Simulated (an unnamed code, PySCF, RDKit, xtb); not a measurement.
# C4H6F3NSi: ranking a sample of isomers

Which of a sample of isomers of C4H6F3NSi is the most stable in the gas at 298.15 K, and what are its properties? The sample is small against all isomers, and the most stable one of this formula need not be in it.

The funnel: GFN2-xTB relaxations, single points with a density functional, relaxations at PBE-D3(BJ)/def2-SVP, harmonic vibrations (at GFN2-xTB), and a last energy at a higher level. All values are calculated.

### 1 Drawing up candidates

Isomers were taken from a list of plausible structures; this is a sample, not all of them. That gives 9 candidates.

| label | SMILES | spin |
| --- | --- | --- |
| c150 | C#C[SiH2]NCC(F)(F)F | singlet |
| c453 | C=C(/C=N\[SiH3])C(F)(F)F | singlet |
| c514 | C#C[Si@H](N)CC(F)(F)F | singlet |
| c725 | C#CCN[SiH2]C(F)(F)F | singlet |
| c768 | C=NCC([SiH2]F)=C(F)F | singlet |
| c848 | C#C[Si@H](NC)C(F)(F)F | singlet |
| c899 | C[SiH2]/N=C/C(F)=C(F)F | singlet |
| c916 | FC(F)(F)/C=C\C=N\[SiH3] | singlet |
| c954 | C[C@H](C#N)[SiH2]C(F)(F)F | singlet |

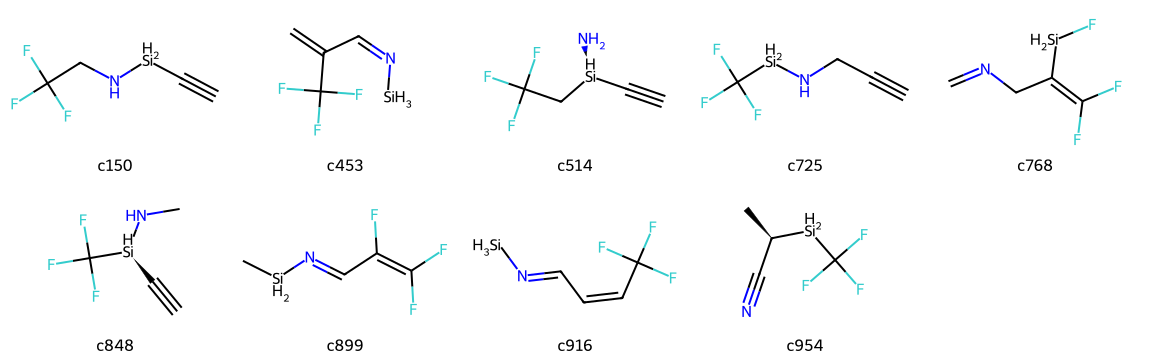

Structural formulas of the candidates.

Candidates are built by distance geometry, with a force field where one applies, in up to four conformers (letters a to d).

### 2 First filter: tight binding

All 25 starts are relaxed the same way. One of them, c514d (taken from a list of plausible isomers, embedded by distance geometry and MMFF94), in full:

File start.xyz:

```xyz
15
c514d
C     -2.783024     1.569653     0.468079
C     -1.643896     1.081103     0.508265
C      0.190363    -1.156584     1.457955
C     -0.874916    -2.161846     1.169536
F     -0.631014    -3.326014     1.843878
F     -1.047024    -2.436719    -0.127856
F     -2.102065    -1.752791     1.675316
N      0.651804     0.317571    -1.012439
Si     0.055196     0.415915     0.547049
H     -3.749426     1.987686     0.419701
H      0.953851     1.410634     1.180520
H     -0.040626    -0.196885    -1.592899
H      0.675982     1.275489    -1.409587
H      0.220152    -0.953148     2.498301
H      1.152507    -1.668895     1.190954
```

On the command line:

```
$ xtb start.xyz --gfn 2 --opt
```

The program printed, cut to the lines that bear on the results:

```text
* xtb version 6.7.1
[...]
          :  # basis functions                  48          :
[...]
          :  # electrons                        52          :
[...]
          :  Hamiltonian                  GFN2-xTB          :
[...]
          :  net charge                          0          :
          :  unpaired electrons                  0          :
[...]
   *** convergence criteria satisfied after 13 iterations ***
[...]
   *** GEOMETRY OPTIMIZATION CONVERGED AFTER 22 ITERATIONS ***
[...]
   *** convergence criteria satisfied after 3 iterations ***
[...]
         ::                     SUMMARY                     ::
         :::::::::::::::::::::::::::::::::::::::::::::::::::::
         :: total energy             -30.429165640751 Eh    ::
         :: gradient norm              0.000516277057 Eh/a0 ::
         :: HOMO-LUMO gap              5.072589161620 eV    ::
         ::.................................................::
         :: SCC energy               -30.734280771983 Eh    ::
         :: -> isotropic ES            0.068286515218 Eh    ::
         :: -> anisotropic ES         -0.000162698892 Eh    ::
         :: -> anisotropic XC         -0.009092452276 Eh    ::
         :: -> dispersion             -0.010874454401 Eh    ::
         :: repulsion energy           0.305115131232 Eh    ::
         :: add. restraining           0.000000000000 Eh    ::
         :: total charge              -0.000000000000 e     ::
         :::::::::::::::::::::::::::::::::::::::::::::::::::::
[...]
        26        2.0000           -0.4067179             -11.0674 (HOMO)
        27                         -0.2203037              -5.9948 (LUMO)
[...]
          | TOTAL ENERGY              -30.429165640751 Eh   |
          | GRADIENT NORM               0.000516277057 Eh/α |
          | HOMO-LUMO GAP               5.072589161620 eV   |
           -------------------------------------------------
[...]
```

### 3 Distinct minima at GFN2-xTB

25 of the 25 relaxations converged; 1 ended on a minimum already found. 24 distinct structures remain, the lowest 22 here:

| label | start | SMILES after | spin | energy (kcal/mol) |
| --- | --- | --- | --- | --- |
| c768b | drawn | C=NCC([SiH2]F)=C(F)F | singlet | 0.0 |
| c768a | drawn | C=NCC([SiH2]F)=C(F)F | singlet | 0.3 |
| c916a | drawn | FC(F)(F)/C=C\C=N\[SiH3] | singlet | 21.9 |
| c453a | drawn | C=C(/C=N\[SiH3])C(F)(F)F | singlet | 22.2 |
| c916b | drawn | FC(F)(F)/C=C\C=N\[SiH3] | singlet | 24.1 |
| c954b | drawn | C[C@H](C#N)[SiH2]C(F)(F)F | singlet | 33.0 |
| c954a | drawn | C[C@H](C#N)[SiH2]C(F)(F)F | singlet | 34.2 |
| c150a | drawn | C#C[SiH2]NCC(F)(F)F | singlet | 35.7 |
| c514d | drawn | C#C[Si@H](N)CC(F)(F)F | singlet | 36.4 |
| c150d | drawn | C#C[SiH2]NCC(F)(F)F | singlet | 36.4 |
| c514a | drawn | C#C[Si@H](N)CC(F)(F)F | singlet | 36.7 |
| c514b | drawn | C#C[Si@H](N)CC(F)(F)F | singlet | 36.7 |
| c899a | drawn | C[SiH2]/N=C/C(F)=C(F)F | singlet | 36.8 |
| c899b | drawn | C[SiH2]/N=C/C(F)=C(F)F | singlet | 37.2 |
| c150c | drawn | C#C[SiH2]NCC(F)(F)F | singlet | 38.2 |
| c514c | drawn | C#C[Si@H](N)CC(F)(F)F | singlet | 38.4 |
| c150b | drawn | C#C[SiH2]NCC(F)(F)F | singlet | 38.6 |
| c725c | drawn | C#CCN[SiH2]C(F)(F)F | singlet | 38.7 |
| c725b | drawn | C#CCN[SiH2]C(F)(F)F | singlet | 38.7 |
| c725d | drawn | C#CCN[SiH2]C(F)(F)F | singlet | 40.0 |
| c725a | drawn | C#CCN[SiH2]C(F)(F)F | singlet | 40.1 |
| c848c | drawn | C#C[Si@H](NC)C(F)(F)F | singlet | 44.8 |

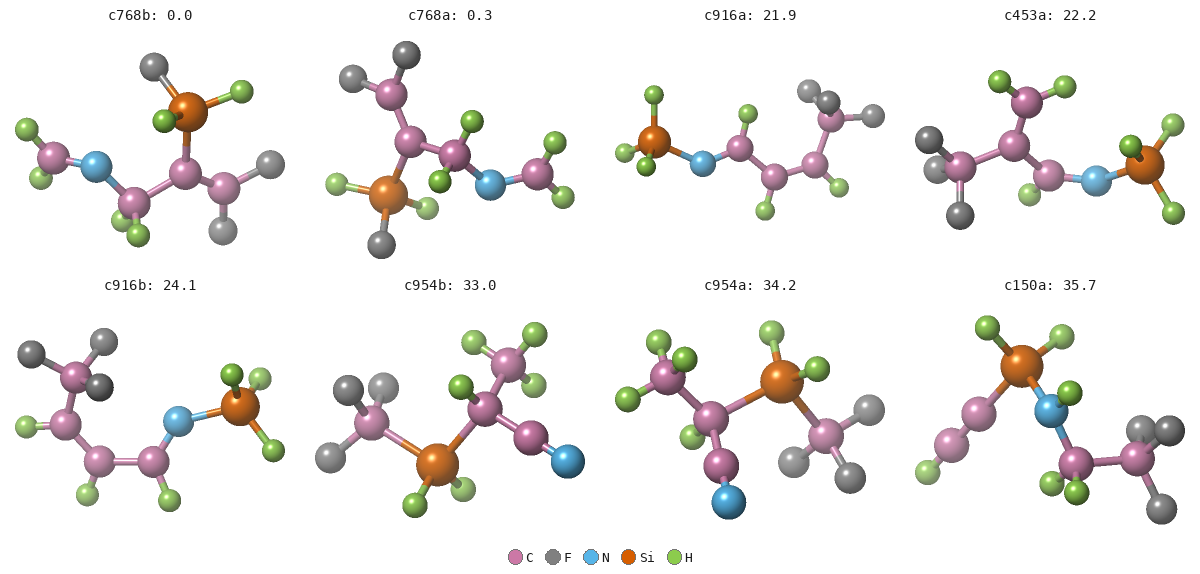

The 8 lowest minima that did not fall apart, with their GFN2-xTB energies in kcal/mol.

### 4 Screening with a density functional

A choice of the minima (the low ones first, few conformers of a pattern, up to a cap) and the lowest that fell apart get a single point at r2SCAN-D4/def2-SVP on the tight-binding geometry, and one at HF/STO-3G for comparison. The lowest singlets are also tried as triplets at the same geometry (label ending in t). The first, c768b:

File input.yaml:

```yaml
crystal:
  periodic: [false, false, false]
  atoms:
    - {symbol: C, position_ang: [0.743382, 0.264929, 2.638364]}
    - {symbol: C, position_ang: [0.322128, -1.630619, 1.331249]}
    - {symbol: C, position_ang: [-0.557313, -1.536306, 0.117813]}
    - {symbol: C, position_ang: [-1.497596, -2.424044, -0.116162]}
    - {symbol: F, position_ang: [-0.900390, 1.244881, -0.231084]}
    - {symbol: F, position_ang: [-1.773982, -3.488386, 0.646256]}
    - {symbol: F, position_ang: [-2.321235, -2.423052, -1.162124]}
    - {symbol: N, position_ang: [0.841038, -0.312360, 1.534362]}
    - {symbol: Si, position_ang: [-0.240638, -0.023483, -0.970777]}
    - {symbol: H, position_ang: [1.131454, 1.267783, 2.731217]}
    - {symbol: H, position_ang: [0.296543, -0.185455, 3.530469]}
    - {symbol: H, position_ang: [1.172871, -2.283792, 1.102769]}
    - {symbol: H, position_ang: [-0.207065, -2.041270, 2.205069]}
    - {symbol: H, position_ang: [1.174541, 0.240719, -1.121366]}
    - {symbol: H, position_ang: [-0.997261, -0.153366, -2.207662]}
basis:
  gaussian: {orbitals: def2-SVP}
total_charge: 0
hamiltonian: {xc: {name: r2SCAN}, dispersion: d4}
scf: {lower_state_search: off}
```

On the command line:

```
$ dft run input.yaml --threads 4 --pin off --max-ram 7830MiB --events-out events.jsonl --progress --plain --runs-dir runs
```

The program printed, cut to the lines that bear on the results:

```text
Warning: RAYON_NUM_THREADS=4 ignored (pool sized by the plan → 4); use --threads N
Functional definition: r2SCAN
  name "r2SCAN"
[...]
1792 factors; their error is unknown
[...]
mean field -21743.30316804 eV, -799.0516532854 hartree, gradient 2.4e-6 eV, S^2 0.000000; 0 other end points of the search recorded, 0 dependent functions left out
reference -21743.30317849 eV, -799.0516536693 hartree; 39, 39 occupied and 121, 121 virtual orbitals, 1792 factors
Total energy: -21743.40878616 eV, -799.0555346796 hartree
Checks for a lower state left out: stability, starts, cluster_reference, orbital_swaps, neighbouring_geometries, increment
```

It took 2.1 s on 4 threads of Arm Neoverse V1, shared host; peak memory 0.23 GiB.

Relative energies in kcal/mol, each column from its lowest structure that stays in one piece:

| label | SMILES | spin | GFN2-xTB | HF/STO-3G | r2SCAN-D4/def2-SVP |
| --- | --- | --- | --- | --- | --- |
| c768a | C=NCC([SiH2]F)=C(F)F | singlet | 0.3 | 0.0 | 0.0 |
| c768b | C=NCC([SiH2]F)=C(F)F | singlet | 0.0 | 0.4 | 0.4 |
| c916a | FC(F)(F)/C=C\C=N\[SiH3] | singlet | 21.9 | 3.5 | 14.0 |
| c453a | C=C(/C=N\[SiH3])C(F)(F)F | singlet | 22.2 | 7.3 | 16.2 |
| c916b | FC(F)(F)/C=C\C=N\[SiH3] | singlet | 24.1 | 5.5 | 18.4 |
| c916at | FC(F)(F)/C=C\C=N\[SiH3] | triplet | – | – | 76.3 |
| c768at | C=NCC([SiH2]F)=C(F)F | triplet | – | – | 94.5 |

(Part 1 of 3 ends here.)
